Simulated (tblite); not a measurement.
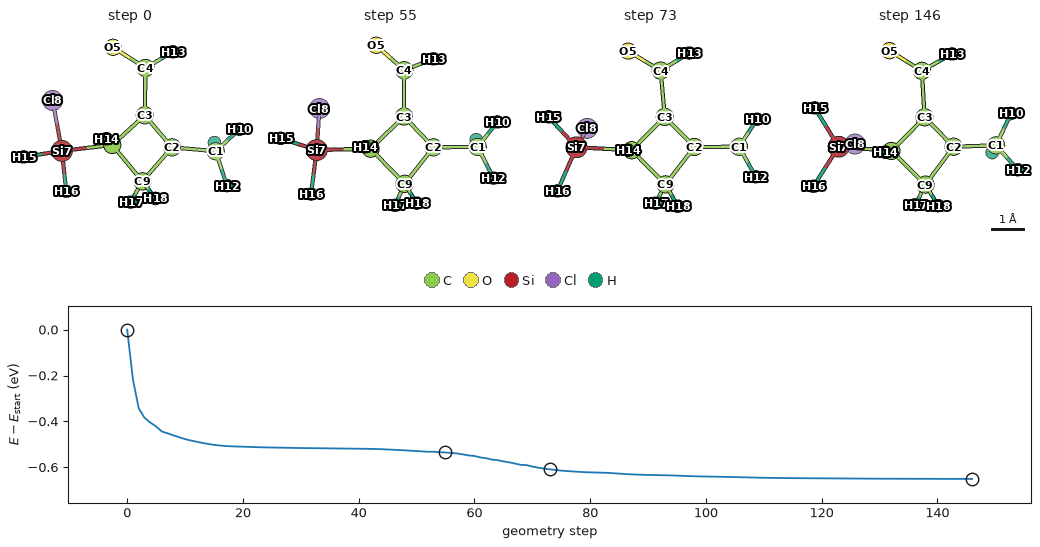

Frames of a relaxation of C$_{6}$H$_{9}$ClOSi, marked on the history of the run. The picture is a ball-and-stick view, seen face on.

All numbers below come from GFN2-xTB geometry optimisation, gas phase (tblite). 

Question: What happens along the run?

Answer: The largest moves after the best rigid fit, 1.62 Å, are those of Cl and H atoms. Largest moves by element: H 1.62 Å, Cl 1.62 Å, C 0.36 Å, O 0.29 Å, Si 0.17 Å. Among the contacts that change: Cl–Si 2.097 → 2.020 Å, C–C 1.493 → 1.556 Å, C–Si 1.866 → 1.903 Å, C–O 1.247 → 1.211 Å. Bond angles that change, for instance: Si–C–C 109.4° → 117.7°, C–Si–Cl 113.4° → 106.5°, H–C–H 115.8° → 108.9°. Among other motions, torsion angles change about C–Si by about 70°, C–C by about 40°. After 146 geometry steps the energy has fallen by 0.651 eV. The run took 1.4 s on 1 thread of Arm Neoverse V1, with other jobs on the host. From step 0 to 55: H atoms move most (0.58 Å), energy −0.535 eV. From step 55 to 73: the Cl atom moves most (0.73 Å), energy −0.074 eV. From step 73 to 146: Cl and H atoms move most (0.52 Å), energy −0.042 eV.

```
step  E − E(0), eV
   0        0.0000
   1       -0.2179
   2       -0.3435
   3       -0.3845
   4       -0.4050
   5       -0.4221
   6       -0.4442
   7       -0.4521
   8       -0.4610
   9       -0.4691
  10       -0.4772
  17       -0.5072
  24       -0.5132
  31       -0.5164
  39       -0.5186
  46       -0.5237
  53       -0.5322
  60       -0.5507
  67       -0.5837
  74       -0.6119
  82       -0.6235
  89       -0.6328
  96       -0.6376
 103       -0.6417
 110       -0.6458
 117       -0.6478
 125       -0.6494
 132       -0.6500
 139       -0.6505
 146       -0.6509
```
